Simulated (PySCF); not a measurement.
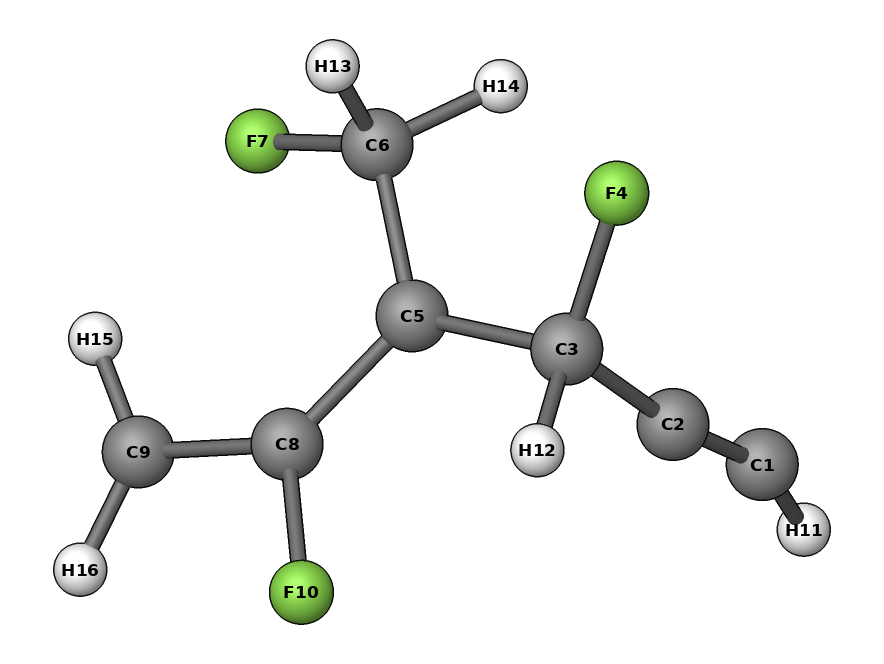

The questions are on isotropic NMR shieldings of the F atoms. The species has charge +1 and is a spin singlet. Geometry: a frame of a GFN2-xTB molecular-dynamics simulation, not a minimum. Level of theory: GIAO PBE0/pcSseg-1 NMR shielding, non-relativistic, gas phase (PySCF 2.14.0).

Give the isotropic NMR shieldings of the F atoms atom by atom.

| atom | σ (ppm) |
| --- | --- |
| F4 | 400.7 |
| F7 | 406.9 |
| F10 | 227.5 |

The PBE0/pcSseg-1 NMR shielding run behind this (16 atoms in its input) took 83 s of wall time on one thread (processor not recorded).
